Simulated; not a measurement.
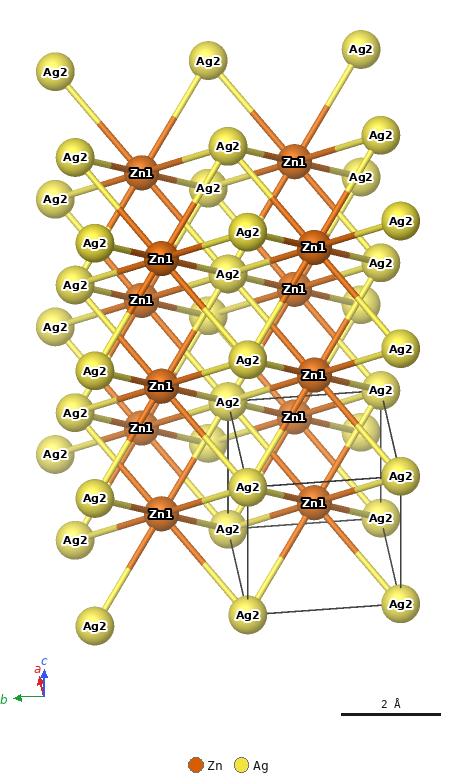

The input geometry (ball-and-stick view of the cell of the calculation, repeated 2 × 2 × 3, seen at an oblique angle; atoms are numbered from 1 in the order of the input).

# Run report: ZnAg, single-point calculation

- system: ZnAg (Pm-3m, 2 atoms in the cell)
- method: DFT, PBEsol, all-electron LAPW, no spin polarisation

Figures and captions count atoms from 1; the log counts them from 0 in places.

## Input
```yaml
crystal:
  lattice:
    - [3.1175785432, 0.0, 0.0]
    - [0.0, 3.1175785432, 0.0]
    - [0.0, 0.0, 3.1175785432]
  atoms:
    - { symbol: Zn, position: [0.5, 0.5, 0.5] }
    - { symbol: Ag, position: [0.0, 0.0, 0.0] }
kpoints:
  mp_grid: { grid: [13, 13, 13] }
  band_path:
    path:
      - [0.0, 0.0, 0.0]
      - [0.0, 0.5, 0.0]
      - [0.5, 0.5, 0.0]
      - [0.0, 0.0, 0.0]
      - [0.5, 0.5, 0.5]
      - [0.0, 0.5, 0.0]
      - [0.5, 0.5, 0.5]
      - [0.5, 0.5, 0.0]
    npoints: 14
scf:
  occupations: { method: fermi_dirac, width: 0.05 }
  lower_state_search: standard
hamiltonian:
  xc: pbesol
  pseudopotentials: { kind: all_electron, lapw: { basis_error: 0.0005 } }
output:
  forces: true
  stress: true
  eigenvalues: true
  populations: true
```

Run on 1 thread of Intel Xeon (Granite Rapids), 32 GiB of memory available, shared host.

Launch command:
```bash
dft run input.yaml --threads 1 --pin off --max-ram 2048MiB --backend cpu --events-out ev --progress --plain --runs-dir out
```

## The program's output
```
Zn: projections on atomic orbitals take those of the free atom 1s2 2s2 2p6 3s2 3p6 3d10 4s2, of charge +0.00 (hamiltonian.pseudopotentials.projection_atoms)
Ag: projections on atomic orbitals take those of the free atom 1s2 2s2 2p6 3s2 3p6 3d10 4s2 4p6 4d10 5s1, of charge +0.00 (hamiltonian.pseudopotentials.projection_atoms)
LAPW: plane waves up to 8.716 Å⁻¹, error target 5.0e-4 eV per atom; small_component_spin mean_spin; Zn in spheres of 1.326 Å, 20 of its electrons in bands, Dirac shells []; Ag in spheres of 1.374 Å, 29 of its electrons in bands, Dirac shells [] (how accurate: hamiltonian.pseudopotentials.lapw.basis_error, Limitations)
Engine: dft, x86_64-unknown-linux-gnu
Pseudopotentials: kind: all_electron
Pseudopotential: Zn, LAPW, valence charge 20, lapw/all_electron/scalar/gaussian/Zn, Koelling and Harmon's equation, gaussian nucleus
Pseudopotential: Ag, LAPW, valence charge 29, lapw/all_electron/scalar/gaussian/Ag, Koelling and Harmon's equation, gaussian nucleus
Functional definition: PBEsol
  exchange = pbesol_x
  correlation = pbesol_c
Crystal: 2 atoms, lattice volume = 30.301 Å³
Basis set: ecut = 289.4286051018507 eV, 341 PW (Γ), exchange–correlation at level 2
Bands: 30, of which v1, the nominal top of the filled ones, is band 25 counted from 1 (24 counted from 0)
Symmetry: 48 space group operations
Space group: Pm-3m (ITA 221), of the structure as read, at distance tolerance 3.1e-5 Å
k-points: 84 of 2197
Non-local potential: Zn, projectors of the file, none
Non-local potential: Ag, projectors of the file, none
Initial density: superposition of atomic densities (chi_scale 0.1, normalization cell, long waves kept (reshape's long-wave potential 0.00 eV rms))
Initial wavefunctions: plane waves of lowest kinetic energy (no species holds an atomic orbital)
Functional: x = pbesol(κ = 0.804, μ = 0.12345679012345678), c = pbesol(β = 0.046)
iter 1 solved again at ethr=3.60e-4 eV; its pass at ethr=1.00e-1 eV (dr2=1.76e-1 eV) is discarded
SCF iter   1: F=—  HF=-193423.588136 eV  |F-HF|=—  |Δ(HF+E_count)|=         —  Δρ=2.82e-2  dr2=1.77e-1  ethr=3.60e-4  ⟨swp⟩=2.8  Hψ=16099  notcnv=0
preconditioner: auto → Kerker (q_TF=auto, 2.956 Å⁻¹)  [metal: Δε(μ)=0.069 eV  Ē_g=13.435 eV  σ=0.050 eV  W_gap=0.32  n_scr=18 (ndim 8)  ℏωp=32.4 eV  f_vac=0.000  D(μ)=0.71/eV (n_scr^D=6)]
SCF iter   2: F=—  HF=-193423.203729 eV  |F-HF|=—  |Δ(HF+E_count)|=   3.84e-1  Δρ=8.38e-3  dr2=2.64e-2  ethr=3.60e-4  ⟨swp⟩=2.6  Hψ=7651  notcnv=0
SCF iter   3: F=—  HF=-193423.063706 eV  |F-HF|=—  |Δ(HF+E_count)|=   1.40e-1  Δρ=9.06e-3  dr2=1.99e-2  ethr=5.38e-5  ⟨swp⟩=2.0  Hψ=7526  notcnv=0
SCF iter   4: F=—  HF=-193423.057860 eV  |F-HF|=—  |Δ(HF+E_count)|=   5.85e-3  Δρ=3.87e-3  dr2=4.60e-3  ethr=4.06e-5  ⟨swp⟩=2.0  Hψ=6782  notcnv=0
SCF iter   5: F=—  HF=-193423.054780 eV  |F-HF|=—  |Δ(HF+E_count)|=   3.08e-3  Δρ=2.99e-3  dr2=2.87e-3  ethr=9.38e-6  ⟨swp⟩=2.0  Hψ=7128  notcnv=0
iter 6 solved again at ethr=4.81e-7 eV; its pass at ethr=5.86e-6 eV (dr2=2.36e-4 eV) is discarded
SCF iter   6: F=—  HF=-193423.055150 eV  |F-HF|=—  |Δ(HF+E_count)|=   3.70e-4  Δρ=8.48e-4  dr2=2.36e-4  ethr=4.81e-7  ⟨swp⟩=2.0  Hψ=12120  notcnv=0
SCF iter   7: F=—  HF=-193423.055161 eV  |F-HF|=—  |Δ(HF+E_count)|=   1.15e-5  Δρ=2.35e-4  dr2=1.15e-5  ethr=4.81e-7  ⟨swp⟩=2.0  Hψ=7130  notcnv=0
SCF iter   8: F=—  HF=-193423.055159 eV  |F-HF|=—  |Δ(HF+E_count)|=   2.00e-6  Δρ=4.43e-5  dr2=3.70e-7  ethr=2.35e-8  ⟨swp⟩=2.0  Hψ=7130  notcnv=0
SCF iter   9: F=-193423.055159 eV  HF=-193423.055159 eV  |F-HF|=7.80e-9  |Δ(HF+E_count)|=   8.00e-8  Δρ=8.06e-6  dr2=3.07e-8  ethr=7.56e-10  ⟨swp⟩=2.0  Hψ=7130  notcnv=0
SCF 1 converged in 9 iterations: F = -193423.055159 eV  dr2 = 3.07e-8
```

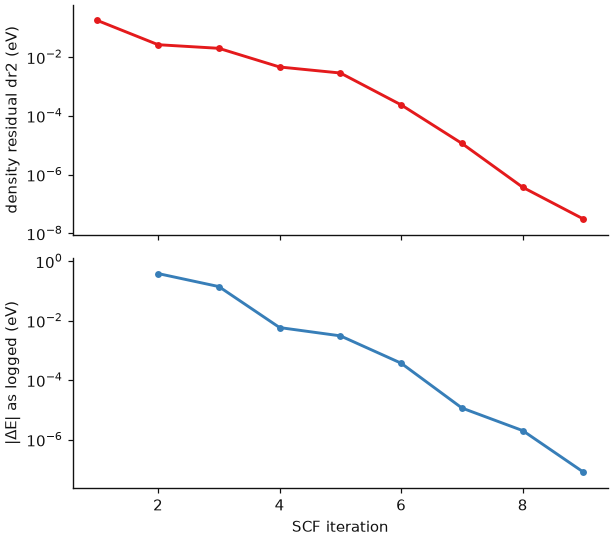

Convergence of the self-consistent field: density residual dr2 and size of the energy change against the SCF iteration. The residual falls at every step.

```
NSCF: frozen V_eff on 99 k-points
SCF converged after 9 iterations
Free energy (F): -193423.055159 eV
Harris-Foulkes:  -193423.055159 eV  (|F-HF|=7.80e-9)
Internal energy: -193423.049367 eV  (E = F + TS)
E sigma→0 (E₀):  -193423.052263 eV
Entropy (-TS):   -0.005792 eV (-2.896 meV/atom)
Fermi energy:    17.834791 eV
--- Per-component energies (eV) ---
  E_band       = -4082.126913
  E_kinetic    = 200893.034774
  E_xc         = -5909.064254
  E_electrostatic = -388407.019887  (all electrons and nuclei)
  E_smearing   = -0.005792  (= −TS)
  E_closure    = 0.000000  (closes the sum)
  E_atoms      = -193418.041606  (free atoms, spherical and without spin; not in F)
  Σ components = -193423.055159   (vs F -193423.055159, Δ=0.00e0)
  Basis errors (estimates in eV, not in F): energy 1.3e-4 per atom: plane waves 1.2e-4 (6.0e-5 summed), levels above the bands 1.3e-64, relativity 9.6e-9, radial functions 1.9e-5, core shells 2.0e-8; eigenvalues (radial functions only) 1.9e-6; not estimated: angular momenta, meshes, grids; target (lapw.basis_error) 5.0e-4; muffin-tin radii Zn 1.326 Å, Ag 1.374 Å
--- Forces (eV/Å), atoms counted from 1 ---
  atom   1  Zn    -0.00000000     0.00000000    -0.00000000
  atom   2  Ag    -0.00000000     0.00000000    -0.00000000
  max |Σ_I F_I| component: 4.40e-30 eV/Å
--- Stress (GPa, compression-positive) ---
        0.002451      -0.000000       0.000000
       -0.000000       0.002451       0.000000
        0.000000       0.000000       0.002451
  P = ⅓ Tr σ = 0.0025 GPa (0.025 kbar)
--- Band table (eV; the first three rows and the last of 84) ---
  k-point 0: bands = ["-338.2775", "-338.2775", "-338.2775", "-338.2675", "-338.2675", "-108.2081", "-74.8245", "-62.5280", "-62.5280", "-62.5280", "-38.2983", "-38.2983", "-38.2983", "8.0435", "9.8038", "9.8038", "10.4767", "10.4767", "10.4767", "12.2829", "12.2829", "13.4805", "13.4805", "13.4805", "23.2030", "23.2030", "23.2030", "28.6035", "29.1062", "29.1062"]
  k-point 1: bands = ["-338.2775", "-338.2775", "-338.2775", "-338.2675", "-338.2675", "-108.2081", "-74.8244", "-62.5282", "-62.5280", "-62.5280", "-38.3004", "-38.2982", "-38.2982", "8.1443", "9.8250", "9.8331", "10.4751", "10.4751", "10.4853", "12.2667", "12.3058", "13.4236", "13.4236", "13.4718", "22.4035", "23.3761", "23.3761", "28.7886", "29.0922", "29.8947"]
  k-point 2: bands = ["-338.2775", "-338.2775", "-338.2775", "-338.2675", "-338.2675", "-108.2081", "-74.8241", "-62.5285", "-62.5280", "-62.5280", "-38.3060", "-38.2978", "-38.2978", "8.4412", "9.8853", "9.9154", "10.4712", "10.4712", "10.5096", "12.2203", "12.3707", "13.2707", "13.2707", "13.4475", "20.7932", "23.8771", "23.8771", "28.8841", "29.0513", "31.9358"]
  k-point 83: bands = ["-338.2775", "-338.2775", "-338.2775", "-338.2675", "-338.2675", "-108.2078", "-74.8191", "-62.5299", "-62.5299", "-62.5299", "-38.3270", "-38.3269", "-38.3269", "10.1654", "10.1869", "10.1869", "10.7866", "10.7866", "11.4320", "11.4892", "11.4892", "13.8515", "13.8515", "19.5479", "20.8351", "21.6185", "21.6185", "23.1663", "23.1663", "23.5180"]
--- Löwdin populations: 2 sites ---
  site symbol       q [e]
     0     Zn     29.2320
     1     Ag     47.0974
  spilling = 0.008709 (of n_electrons = 77.000000)
```

## File populations.tsv
```
# site	symbol	l	j	q
# orbitals = lowdin
# n_electrons = 77.000000
# spilling = 0.008709
# projection_atom_Zn: 1s2 2s2 2p6 3s2 3p6 3d10 4s2
# projection_atom_Ag: 1s2 2s2 2p6 3s2 3p6 3d10 4s2 4p6 4d10 5s1
0	Zn	0_1S	-	1.999996
0	Zn	0_2S	-	1.999791
0	Zn	0_3S	-	1.994992
0	Zn	0_4S	-	1.260841
0	Zn	1_2P	-	5.999998
0	Zn	1_3P	-	5.999625
0	Zn	2_3D	-	9.976773
1	Ag	0_1S	-	1.999999
1	Ag	0_2S	-	1.999978
1	Ag	0_3S	-	1.999645
1	Ag	0_4S	-	1.994061
1	Ag	0_5S	-	1.260357
1	Ag	1_2P	-	6.000000
1	Ag	1_3P	-	5.999992
1	Ag	1_4P	-	5.999198
1	Ag	2_3D	-	9.999997
1	Ag	2_4D	-	9.844199
```

## Summary

```json
{"quantity": "outcome", "value": "converged"}
{"quantity": "space group (tolerance 0.01 Å)", "value": "Pm-3m (221)"}
{"quantity": "electrons in bands (core shells apart)", "value": "49"}
{"quantity": "free energy", "value": "−193423.0552 eV"}
{"quantity": "Fermi energy", "value": "17.835 eV"}
{"quantity": "pressure", "value": "0.00 GPa"}
{"quantity": "largest force (length of the vector)", "value": "under 0.001 eV/Å"}
{"quantity": "wall time", "value": "18 s"}
{"quantity": "peak memory", "value": "0.53 GiB"}
```

## Remarks

Settings chosen away from the usual ones: scf.lower_state_search = "standard".
